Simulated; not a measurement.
# Mg on W(110): change of the work function

Aim: the work function of W(110) at several coverages of Mg (hollow site), and the dipole that each adsorbate carries.

Main program and level: unnamed code; plane-wave DFT, PBE, built-in PAW.

## 1. The starting structure

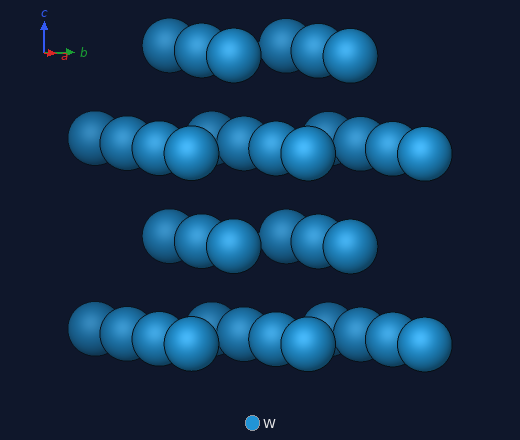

The starting structure, seen from the side, with the c axis up (tungsten blue). 3×2×1 cells are drawn. Some periodic images of atoms are drawn too.

The cell holds 4 atoms: 4 W. Cell: a = 2.737 Å, b = 2.737 Å, c = 24.703 Å, α = 90.0°, β = 90.0°, γ = 70.5°. Vacuum lies along c.

## 2. The clean slab

The bare slab comes first, as the zero from which every change is counted. The two lowest layers are held at bulk places and the upper ones relax. The dipole correction removes the false field that a one-sided slab makes across the periodic vacuum, so each face gets a flat vacuum level of its own.

Contents of input.yaml:

```yaml
crystal:
  lattice:
    - [2.2344574285, -1.58, 0.0]
    - [2.2344574285, 1.58, 0.0]
    - [0.0, 0.0, 24.7033722856]
  atoms:
    - { symbol: W, position: [0.0, 0.0, 0.3643227287] }
    - { symbol: W, position: [0.5, 0.5, 0.4547742429] }
    - { symbol: W, position: [0.0, 0.0, 0.5452257571] }
    - { symbol: W, position: [0.5, 0.5, 0.6356772713] }
kpoints:
  mp_grid: { grid: [12, 12, 1] }
hamiltonian:
  xc: pbe
scf:
  occupations: { method: fermi_dirac, width: 0.1 }
  convergence: { dr2_threshold: 1.0e-08 }
efield:
  axis: 3
  dipole_correction: true
  ramp_position: 0.97
  ramp_width: 0.06
relax:
  f_tol: 0.02
  max_steps: 60
  constraints: [{ sites: [0, 1] }]
output:
  write_potential: true
  write_density: true
  volumetric_format: npy
```

On the command line:

```sh
> dft run input.yaml --threads 4 --pin off --max-ram 16384MiB --backend cpu --events-out ev --progress --plain --runs-dir out
```

Numbers of over 12 decimals in the logs are rounded to 6 here.

Log:

```text
Engine: dft, x86_64-unknown-linux-gnu
Pseudopotentials: kind: paw
Pseudopotential: W, paw, valence charge 14, recommended cutoff 420 eV (normal), W.paw
Functional definition: PBE
  parameter kappa = 0.804
  parameter beta = 0.066725
  exchange = pbe_x(kappa = kappa, mu = beta*pi^2/3)
  correlation = pbe_c(beta = beta)
Crystal: 4 atoms, lattice volume = 174.428 Å³
Basis set: ecut = 420 eV, 3461 PW (Γ), exchange–correlation on 40×40×360 points (8 copies of the dense FFT grid, shifted against one another)
Bands: 34, of which v1, the nominal top of the filled ones, is band 28 counted from 1 (27 counted from 0)
Symmetry: 4 space group operations
k-points: 43 of 144
Non-local potential: W, projectors of the file, l = 0: 3, l = 1: 2, l = 2: 2, l = 3: 1
PAW form: soft (Blöchl's): semilocal exchange-correlation on the pseudo side does not see the compensation charge
PAW one-centre angular grid: W, 590 points (default); XC on 64 Gauss nodes
Initial density: superposition of atomic densities (neutral atoms: chi_scale 0, normalization atom), corrected by the library's trained network
Initial wavefunctions: pseudopotential atomic-orbital guess
Functional: x = pbe(κ = 0.804, μ = 0.219515), c = pbe(β = 0.066725)
SCF iter   1: F=—  HF=-41536.547941 eV  |F-HF|=—  |Δ(HF+E_count)|=         —  Δρ=9.69e-3  dr2=1.99e0  ethr=1.77e-3  p=0.000 e·Å  D=2.38e-13 V/Å  ΔV_dip=-0.00 eV  dr2_dipole=2.75e-7  V_vac-E_F(+/−)=5.06/5.06 eV  ⟨swp⟩=7.9  Hψ=15776  notcnv=0  defer=16
efield: sawtooth ramp at fractional position 0.9700 (set: `efield.ramp_position`, or a place that a band, a saddle search or an elastic batch's reference lends), width 0.0600; the density the first Hamiltonian is built on has a dipole p = 0.000 e·Å; the dipole correction subtracts the counter field D = 2.38e-13 V/Å, which shifts the + side's vacuum level by -0.00 eV against the − side's; the planar-averaged density in the ramp window peaks in size at 1.1e-5 e/Å³
automatic band count: the SCF goes on with 40 bands, as 34 were too few: the levels above may hold too much charge
preconditioner: auto → LDOS  [metal: Δε(μ)=0.044 eV  Ē_g=6.098 eV  σ=0.100 eV  W_gap=0.11  n_scr=16 (ndim 8)  ℏωp=13.8 eV  f_vac=0.562  D(μ)=3.18/eV (n_scr^D=14)  β→1.0]
SCF iter   2: F=—  HF=-41536.463458 eV  |F-HF|=—  |Δ(HF+E_count)|=   8.45e-2  Δρ=3.80e-3  dr2=1.53e-1  ethr=1.77e-3  p=-0.000 e·Å  D=-1.41e-5 V/Å  ΔV_dip=0.00 eV  dr2_dipole=9.43e-8  V_vac-E_F(+/−)=4.91/4.91 eV  ⟨swp⟩=2.0  Hψ=2409  notcnv=0  defer=46
SCF iter   3: F=—  HF=-41536.454053 eV  |F-HF|=—  |Δ(HF+E_count)|=   9.40e-3  Δρ=7.33e-4  dr2=4.77e-3  ethr=2.73e-4  p=-0.000 e·Å  D=-5.83e-6 V/Å  ΔV_dip=0.00 eV  dr2_dipole=2.38e-8  V_vac-E_F(+/−)=4.90/4.90 eV  ⟨swp⟩=1.9  Hψ=2195  notcnv=0  defer=48
SCF iter   4: F=—  HF=-41536.453645 eV  |F-HF|=—  |Δ(HF+E_count)|=   4.08e-4  Δρ=2.26e-4  dr2=2.83e-4  ethr=8.51e-6  p=-0.000 e·Å  D=-2.80e-6 V/Å  ΔV_dip=0.00 eV  dr2_dipole=3.78e-9  V_vac-E_F(+/−)=4.90/4.90 eV  ⟨swp⟩=2.2  Hψ=2210  notcnv=0  defer=48
SCF iter   5: F=—  HF=-41536.453617 eV  |F-HF|=—  |Δ(HF+E_count)|=   2.83e-5  Δρ=8.21e-5  dr2=9.88e-6  ethr=5.05e-7  p=-0.000 e·Å  D=-1.58e-6 V/Å  ΔV_dip=0.00 eV  dr2_dipole=4.14e-10  V_vac-E_F(+/−)=4.90/4.90 eV  ⟨swp⟩=2.8  Hψ=2489  notcnv=0  defer=48
SCF iter   6: F=—  HF=-41536.453677 eV  |F-HF|=—  |Δ(HF+E_count)|=   6.00e-5  Δρ=1.85e-5  dr2=1.78e-6  ethr=1.76e-8  p=-0.000 e·Å  D=-3.86e-7 V/Å  ΔV_dip=0.00 eV  dr2_dipole=1.14e-13  V_vac-E_F(+/−)=4.90/4.90 eV  ⟨swp⟩=3.0  Hψ=2816  notcnv=0  defer=46
SCF iter   7: F=—  HF=-41536.453677 eV  |F-HF|=—  |Δ(HF+E_count)|=   1.78e-7  Δρ=5.89e-6  dr2=9.95e-8  ethr=3.18e-9  p=-0.000 e·Å  D=-1.01e-7 V/Å  ΔV_dip=0.00 eV  dr2_dipole=5.37e-13  V_vac-E_F(+/−)=4.90/4.90 eV  ⟨swp⟩=2.1  Hψ=2209  notcnv=0  defer=46
SCF iter   8: F=—  HF=-41536.453677 eV  |F-HF|=—  |Δ(HF+E_count)|=   1.72e-7  Δρ=2.08e-6  dr2=1.13e-8  ethr=1.79e-11  p=-0.000 e·Å  D=-5.36e-8 V/Å  ΔV_dip=0.00 eV  dr2_dipole=2.43e-13  V_vac-E_F(+/−)=4.90/4.90 eV  ⟨swp⟩=12.3  Hψ=12531  notcnv=0
SCF iter   9: F=-41536.453677 eV  HF=-41536.453677 eV  |F-HF|=2.94e-9  |Δ(HF+E_count)|=   2.50e-9  Δρ=6.34e-7  dr2=1.01e-9  ethr=1.79e-11  p=-0.000 e·Å  D=-1.42e-8 V/Å  ΔV_dip=0.00 eV  dr2_dipole=1.95e-17  V_vac-E_F(+/−)=4.90/4.90 eV  ⟨swp⟩=10.8  Hψ=10717  notcnv=0
SCF 1 converged in 9 iterations: F = -41536.453677 eV  dr2 = 1.01e-9
  greatest PAW one-centre occupation: 1.000 electrons in one spin orbital (limit 2), on the W atom at site 0 (counted from 0), in its partial waves of l = 0
relax step   1: F+E_penalty+E_count = -41536.45367728 eV  Δ(F+E_penalty+E_count) = +0.000e0 eV  max|allowed force component| = 6.535e-1 eV/Å  Δτ_max = 0.0000 Å  (9 SCF iters, accepted)
Bands: 40, of which v1, the nominal top of the filled ones, is band 28 counted from 1 (27 counted from 0)
Initial density: handed on by an earlier stage of this run
Initial wavefunctions: those handed on with the density
iter 1 solved again at ethr=9.58e-4 eV; its pass at ethr=3.10e-3 eV (dr2=5.36e-1 eV) is discarded
SCF iter   1: F=—  HF=-41536.451068 eV  |F-HF|=—  |Δ(HF+E_count)|=         —  Δρ=7.55e-3  dr2=5.51e-1  ethr=9.58e-4  p=-0.000 e·Å  D=-4.96e-7 V/Å  ΔV_dip=0.00 eV  dr2_dipole=8.25e-2  V_vac-E_F(+/−)=4.92/4.92 eV  ⟨swp⟩=1.6  Hψ=6453  notcnv=0  defer=49
efield: sawtooth ramp at fractional position 0.9700 (set: `efield.ramp_position`, or a place that a band, a saddle search or an elastic batch's reference lends), width 0.0600; the density the first Hamiltonian is built on has a dipole p = -0.000 e·Å; the dipole correction subtracts the counter field D = -4.96e-7 V/Å, which shifts the + side's vacuum level by +0.00 eV against the − side's; the planar-averaged density in the ramp window peaks in size at 4.2e-6 e/Å³
preconditioner: auto → LDOS  [metal: Δε(μ)=0.008 eV  Ē_g=6.108 eV  σ=0.100 eV  W_gap=0.02  n_scr=16 (ndim 8)  ℏωp=13.8 eV  f_vac=0.561  D(μ)=3.03/eV (n_scr^D=12)  β→1.0]
SCF iter   2: F=—  HF=-41536.439070 eV  |F-HF|=—  |Δ(HF+E_count)|=   1.20e-2  Δρ=5.12e-3  dr2=1.98e-1  ethr=9.58e-4  p=0.007 e·Å  D=7.37e-3 V/Å  ΔV_dip=-0.18 eV  dr2_dipole=2.51e-3  V_vac-E_F(+/−)=4.72/4.90 eV  ⟨swp⟩=2.7  Hψ=2768  notcnv=0  defer=49
SCF iter   3: F=—  HF=-41536.411548 eV  |F-HF|=—  |Δ(HF+E_count)|=   2.75e-2  Δρ=1.14e-3  dr2=8.40e-3  ethr=3.53e-4  p=0.005 e·Å  D=5.11e-3 V/Å  ΔV_dip=-0.13 eV  dr2_dipole=6.86e-5  V_vac-E_F(+/−)=4.79/4.91 eV  ⟨swp⟩=2.4  Hψ=2949  notcnv=0  defer=49
[...]
SCF iter   4: F=—  HF=-41536.466244 eV  |F-HF|=—  |Δ(HF+E_count)|=   1.02e-3  Δρ=1.79e-4  dr2=1.18e-4  ethr=9.14e-6  p=0.004 e·Å  D=3.68e-3 V/Å  ΔV_dip=-0.09 eV  dr2_dipole=5.75e-7  V_vac-E_F(+/−)=4.81/4.90 eV  ⟨swp⟩=2.5  Hψ=2483  notcnv=0  defer=49
SCF iter   5: F=—  HF=-41536.466261 eV  |F-HF|=—  |Δ(HF+E_count)|=   1.70e-5  Δρ=5.43e-5  dr2=8.97e-6  ethr=2.11e-7  p=0.003 e·Å  D=3.19e-3 V/Å  ΔV_dip=-0.08 eV  dr2_dipole=8.64e-7  V_vac-E_F(+/−)=4.82/4.90 eV  ⟨swp⟩=2.2  Hψ=2723  notcnv=0  defer=49
SCF iter   6: F=—  HF=-41536.466316 eV  |F-HF|=—  |Δ(HF+E_count)|=   5.47e-5  Δρ=1.68e-5  dr2=2.41e-6  ethr=1.60e-8  p=0.003 e·Å  D=2.93e-3 V/Å  ΔV_dip=-0.07 eV  dr2_dipole=2.52e-8  V_vac-E_F(+/−)=4.83/4.90 eV  ⟨swp⟩=2.8  Hψ=3011  notcnv=0  defer=49
SCF iter   7: F=—  HF=-41536.466316 eV  |F-HF|=—  |Δ(HF+E_count)|=   9.84e-8  Δρ=6.68e-6  dr2=1.22e-7  ethr=4.30e-9  p=0.003 e·Å  D=2.81e-3 V/Å  ΔV_dip=-0.07 eV  dr2_dipole=1.59e-9  V_vac-E_F(+/−)=4.83/4.90 eV  ⟨swp⟩=2.0  Hψ=2145  notcnv=0  defer=49
SCF iter   8: F=—  HF=-41536.466316 eV  |F-HF|=—  |Δ(HF+E_count)|=   1.35e-7  Δρ=2.67e-6  dr2=2.96e-8  ethr=2.18e-10  p=0.003 e·Å  D=2.77e-3 V/Å  ΔV_dip=-0.07 eV  dr2_dipole=7.82e-10  V_vac-E_F(+/−)=4.83/4.90 eV  ⟨swp⟩=3.0  Hψ=3077  notcnv=0  defer=49
SCF iter   9: F=-41536.466316 eV  HF=-41536.466316 eV  |F-HF|=3.67e-9  |Δ(HF+E_count)|=   1.99e-8  Δρ=7.34e-7  dr2=1.32e-9  ethr=1.79e-11  p=0.003 e·Å  D=2.76e-3 V/Å  ΔV_dip=-0.07 eV  dr2_dipole=5.70e-13  V_vac-E_F(+/−)=4.83/4.90 eV  ⟨swp⟩=11.2  Hψ=11238  notcnv=0
SCF 3 converged in 9 iterations: F = -41536.466316 eV  dr2 = 1.32e-9
relax step   3: F+E_penalty+E_count = -41536.46631625 eV  Δ(F+E_penalty+E_count) = -1.264e-2 eV  max|allowed force component| = 9.000e-2 eV/Å  Δτ_max = 0.0345 Å  (9 SCF iters, accepted)
SCF iter   1: F=—  HF=-41536.467006 eV  |F-HF|=—  |Δ(HF+E_count)|=         —  Δρ=7.95e-4  dr2=4.51e-3  ethr=1.73e-4  p=0.003 e·Å  D=2.76e-3 V/Å  ΔV_dip=-0.07 eV  dr2_dipole=5.29e-4  V_vac-E_F(+/−)=4.83/4.90 eV  ⟨swp⟩=2.1  Hψ=2956  notcnv=0  defer=49
efield: sawtooth ramp at fractional position 0.9700 (set: `efield.ramp_position`, or a place that a band, a saddle search or an elastic batch's reference lends), width 0.0600; the density the first Hamiltonian is built on has a dipole p = 0.003 e·Å; the dipole correction subtracts the counter field D = 2.76e-3 V/Å, which shifts the + side's vacuum level by -0.07 eV against the − side's; the planar-averaged density in the ramp window peaks in size at 2.5e-6 e/Å³
preconditioner: auto → LDOS  [metal: Δε(μ)=0.042 eV  Ē_g=6.069 eV  σ=0.100 eV  W_gap=0.10  n_scr=16 (ndim 8)  ℏωp=13.8 eV  f_vac=0.561  D(μ)=3.08/eV (n_scr^D=14)  β→1.0]
SCF iter   2: F=—  HF=-41536.466781 eV  |F-HF|=—  |Δ(HF+E_count)|=   2.25e-4  Δρ=3.58e-4  dr2=1.22e-3  ethr=8.05e-6  p=0.002 e·Å  D=2.05e-3 V/Å  ΔV_dip=-0.05 eV  dr2_dipole=4.65e-5  V_vac-E_F(+/−)=4.85/4.90 eV  ⟨swp⟩=2.0  Hψ=2582  notcnv=0  defer=49
SCF iter   3: F=—  HF=-41536.466695 eV  |F-HF|=—  |Δ(HF+E_count)|=   8.52e-5  Δρ=1.37e-4  dr2=1.44e-4  ethr=2.17e-6  p=0.002 e·Å  D=2.31e-3 V/Å  ΔV_dip=-0.06 eV  dr2_dipole=1.26e-5  V_vac-E_F(+/−)=4.84/4.90 eV  ⟨swp⟩=2.0  Hψ=2277  notcnv=0  defer=49
SCF iter   4: F=—  HF=-41536.466675 eV  |F-HF|=—  |Δ(HF+E_count)|=   2.02e-5  Δρ=3.26e-5  dr2=6.82e-6  ethr=2.57e-7  p=0.002 e·Å  D=2.20e-3 V/Å  ΔV_dip=-0.05 eV  dr2_dipole=8.20e-7  V_vac-E_F(+/−)=4.84/4.90 eV  ⟨swp⟩=3.4  Hψ=3095  notcnv=0  defer=49
SCF iter   5: F=—  HF=-41536.466723 eV  |F-HF|=—  |Δ(HF+E_count)|=   4.76e-5  Δρ=1.10e-5  dr2=2.53e-7  ethr=1.22e-8  p=0.002 e·Å  D=2.19e-3 V/Å  ΔV_dip=-0.05 eV  dr2_dipole=5.37e-9  V_vac-E_F(+/−)=4.84/4.90 eV  ⟨swp⟩=2.5  Hψ=2375  notcnv=0  defer=49
SCF iter   6: F=—  HF=-41536.466723 eV  |F-HF|=—  |Δ(HF+E_count)|=   2.64e-7  Δρ=4.54e-6  dr2=3.52e-8  ethr=4.52e-10  p=0.002 e·Å  D=2.20e-3 V/Å  ΔV_dip=-0.05 eV  dr2_dipole=1.71e-10  V_vac-E_F(+/−)=4.84/4.90 eV  ⟨swp⟩=2.8  Hψ=3007  notcnv=0  defer=49
SCF iter   7: F=-41536.466723 eV  HF=-41536.466723 eV  |F-HF|=5.68e-9  |Δ(HF+E_count)|=   7.87e-8  Δρ=1.73e-6  dr2=9.39e-9  ethr=1.79e-11  p=0.002 e·Å  D=2.20e-3 V/Å  ΔV_dip=-0.05 eV  dr2_dipole=1.08e-12  V_vac-E_F(+/−)=4.84/4.90 eV  ⟨swp⟩=11.5  Hψ=11405  notcnv=0
SCF 4 converged in 7 iterations: F = -41536.466723 eV  dr2 = 9.39e-9
relax step   4: F+E_penalty+E_count = -41536.46672319 eV  Δ(F+E_penalty+E_count) = -4.069e-4 eV  max|allowed force component| = 1.129e-2 eV/Å  Δτ_max = 0.0139 Å  (7 SCF iters, accepted)
NSCF: frozen V_eff on 43 k-points
the band table was solved once a step of the walk had ended and its energy, with any forces and stress, was formed, with the checks that follow a solve (9077 applications of the Hamiltonian). They found nothing against the state; the energy, forces and stress were not computed again (output.eigenvalues in the input reference)
WARN: The output density's exchange-correlation potential varies sharply where the density is thin. Do not read a vacuum level from v_tot or v_xc, or from such a field of the output density. On a cell that repeats whose density bears no net charge and no dipole along the vacuum's axis use v_es (v_loc + v_h of the components); under efield.dipole_correction with no amplitude use v_es + v_field, which holds any externa [...]
SCF converged after 7 iterations
Free energy (F): -41536.466723 eV
Harris-Foulkes:  -41536.466723 eV  (|F-HF|=5.68e-9)
Internal energy: -41536.366955 eV  (E = F + TS)
E sigma→0 (E₀):  -41536.416839 eV
Entropy (-TS):   -0.099768 eV (-24.942 meV/atom)
Fermi energy:    5.203880 eV
Dipole field:    D = 0.002197 V/Å  (p = 0.002118 e·Å, saw-weighted, corrected)
Work function:   Φ+ = 4.8447 eV   Φ− = 4.8989 eV
Levels:          The Fermi level and band energies are counted from a zero that moves with the ramp; work functions are not
--- Per-component energies (eV) ---
  E_band       = -1291.057246
  E_kinetic    = 1792.505387
  E_local      = -71121.558173  (includes V_loc(G=0)·N_el)
  E_nonlocal   = 4.576205
  E_hartree    = 34741.224917
  E_xc         = -1063.352008
  E_vxc        = -949.335306  (∫ρ·V_xc dr)
  E_paw        = -34249.938995  (= ΣΔE_a)
  E_vpaw       = -499.704009  (= ΣTr[D̂ρ^β])
  E_aug_tail   = -0.000235  (compensation charges beyond the density's cutoff)
  E_efield     = 0.000002  (sawtooth field / dipole correction)
  E_vefield    = -0.001025  (∫n·V_field dr)
  E_ewald      = 28360.175944
  E_smearing   = -0.099768  (= −TS)
  E_closure    = 0.000000  (closes the sum)
  Σ components = -41536.466723   (vs F -41536.466723, Δ=0.00e0)
--- Forces (eV/Å), atoms counted from 1 ---
  atom   1  W      0.00000000     0.00000000     0.36117693
  atom   2  W      0.00000000    -0.00000000    -0.34159744
  atom   3  W      0.00000000    -0.00000000    -0.00830038
  atom   4  W      0.00000000    -0.00000000    -0.01129443
  max |Σ_I F_I| component: 1.53e-5 eV/Å
--- Band table (eV; the first three rows and the last of 43) ---
  k-point 0: bands = [... 24 lower, 3.7540, 3.7892, 3.9762, 4.5401, 4.8127, 5.7605, 6.0199, 6.9297, ... 8 higher]
  k-point 1: bands = [... 24 lower, 3.5720, 3.7614, 4.1231, 4.4811, 4.8136, 5.3411, 6.2452, 6.7515, ... 8 higher]
  k-point 2: bands = [... 24 lower, 3.3977, 3.5331, 3.9616, 4.3822, 4.9156, 5.2947, 6.6226, 6.6532, ... 8 higher]
  k-point 42: bands = [... 24 lower, 3.7933, 5.7375, 5.8442, 6.2645, 6.3571, 6.8712, 7.2505, 8.8378, ... 8 higher]
--- Relaxed structure (4 steps of the walk, 3 accepted, 0 SCFs on fresh bases) ---
  F+E_penalty+E_count = -41536.46672319 eV   max|allowed force component| = 1.129e-2 eV/Å
  atoms:
    - { symbol: W, position: [0.0, 0.0, 0.3643227287] }
    - { symbol: W, position: [0.5, 0.5, 0.4547742429] }
    - { symbol: W, position: [-6.653929971959807e-19, 6.653929971959807e-19, 0.546759] }
    - { symbol: W, position: [0.5, 0.5, 0.635499] }
```

Run time: 17 s. Hardware: 4 threads of AMD EPYC 9R14 (Zen 4), shared host; peak memory 0.67 GiB.

The steps of the relaxation:

```
step  energy less that of the first step (eV)  largest force component (eV/Å)
   1                                   0.0000                          0.6535
   2                                   0.0440                          1.3654
   3                                  -0.0126                          0.0900
   4                                  -0.0130                          0.0113
```

Relaxation step 2 was tried and not accepted.

Forces are held to the 4 operations that the run works with; a distortion that breaks them can't arise in this run.

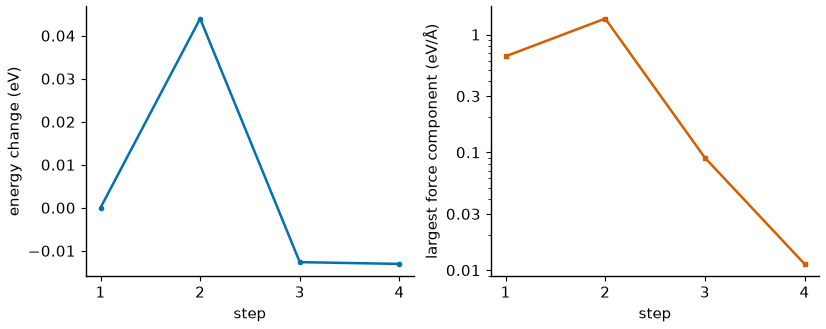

Energy and largest force along the relaxation.

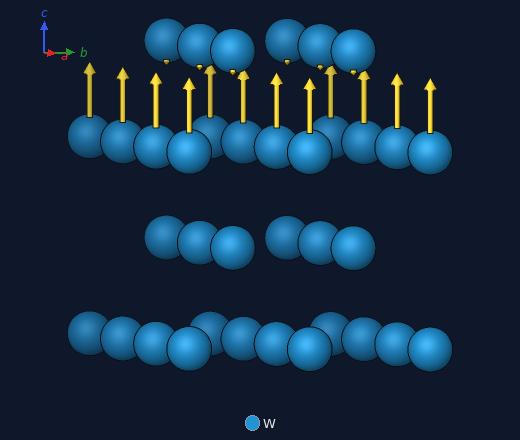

Displacements in the relaxation, exaggerated; the longest in the cell stands for 0.04 Å. 3×2×1 cells are drawn. Some periodic images of atoms are drawn too.

The atoms that moved most (Å):

```
atom     dx     dy     dz  length
  W3  0.000  0.000  0.038   0.038
```

Final coordinates:

```xyz
4
Lattice="2.2345 -1.5800 0.0000 2.2345 1.5800 0.0000 0.0000 0.0000 24.7034" Properties=species:S:1:pos:R:3
W     0.0000    0.0000    9.0000
W     2.2345    0.0000   11.2345
W     0.0000    0.0000   13.5068
W     2.2345    0.0000   15.6990
```

This step gave:

* energy at zero smearing: -41536.4168 eV
* work function, upper face: 4.845 eV
* work function, lower face: 4.899 eV
* dipole along the normal: 0.002118 e·Å
* step between the vacuum levels: -0.05428 eV

Running mean over 2.234 Å of the planar mean; the ramp of the sawtooth is left out. Electron's electrostatic potential energy less the Fermi level against z:

```
z (Å)  electron's electrostatic potential energy less the Fermi level (eV)
    4                                                                 4.90
    5                                                                 4.89
    6                                                                 4.75
    7                                                                 3.30
    8                                                                -5.75
    9                                                                -12.2
   10                                                                -12.6
   11                                                                -12.7
   12                                                                -12.5
   13                                                                -12.6
   14                                                                -13.0
   15                                                                -12.9
   16                                                                -11.5
   17                                                                -2.27
   18                                                                 4.06
   19                                                                 4.78
   20                                                                 4.84
   21                                                                 4.84
```

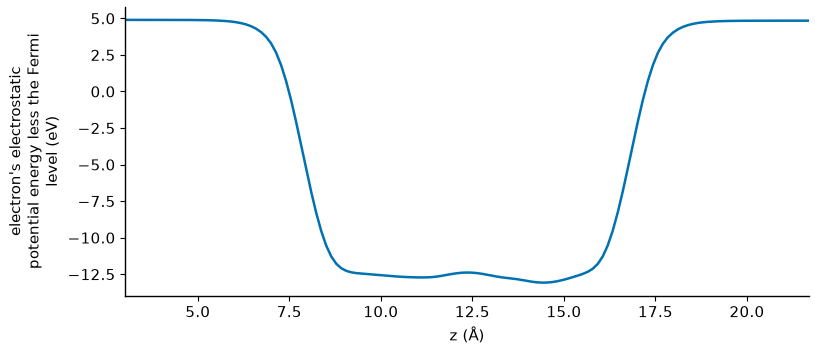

Electron's electrostatic potential energy less the Fermi level, plotted against z.

The relaxation took 4 steps and lowered the energy by 0.013 eV; the largest force on the free atoms ends at 0.011 eV/Å.

The work function of the upper face is 4.84 eV.

(Part 1 of 4 ends here.)

[Logs are printed without paths, hosts, clocks, repeated set-up lines and the standing remarks that a program may print on its own settings, such as how far it seeks lower states.]

[Hosts, paths, dates, database ids (printed as entryN), source tags and the programs' standing remarks are cut or masked in the printed files.]

[Maps of the electrostatic potential energy from the program leave out the sawtooth potential of an applied field or a dipole correction, so their vacuum need not be flat; planar profiles and work functions include it.]
